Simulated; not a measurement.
# States across Ni/BeS/Ni

The density of states of Ni/BeS/Ni, layer by layer along the current (PBE). Dotted lines bound the barrier, the dashed one is the Fermi level; the scale's end colour stands for higher values too. The parts are Ni fcc (001) sqrt2 x sqrt2, BeS zinc blende (001) and Ni fcc (001) sqrt2 x sqrt2. To fit on one net, parts of the stack are strained in the plane by up to 2.0 %. The stack stands between vacuum, so its outermost layers are free surfaces.

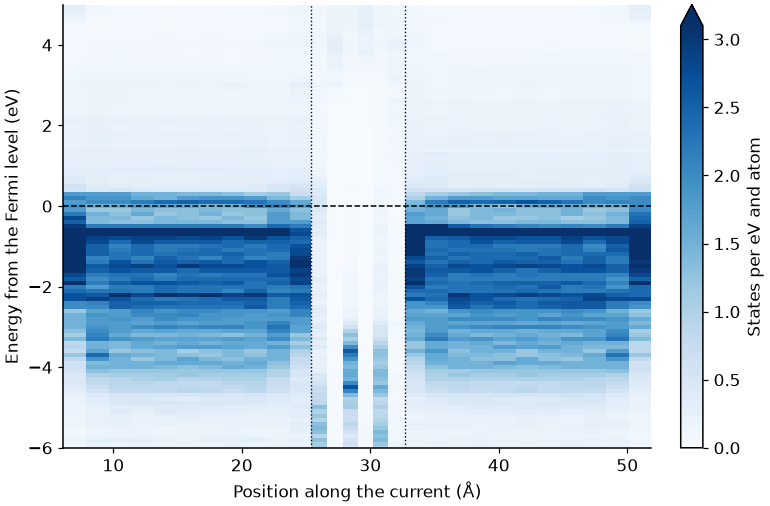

Within 0.15 eV of the Fermi level the layers inside both electrodes have about 1.8 states per eV and atom; the barrier's first layer has 0.48 (S), its last one 0.038 (Be), and those between them 0.0080 to 0.018 (Be) and 0.050 to 0.12 (S).

Unless a measurement is named, the values are calculated.

Run time: 93 s on 1 × NVIDIA GB200 with 8 threads of Arm Neoverse V2, shared host (SCF, transmission and DOS, PBE, spin-polarised, Be3Ni44S3, 50 atoms, k-mesh 8×8×1, cutoff 420 eV).
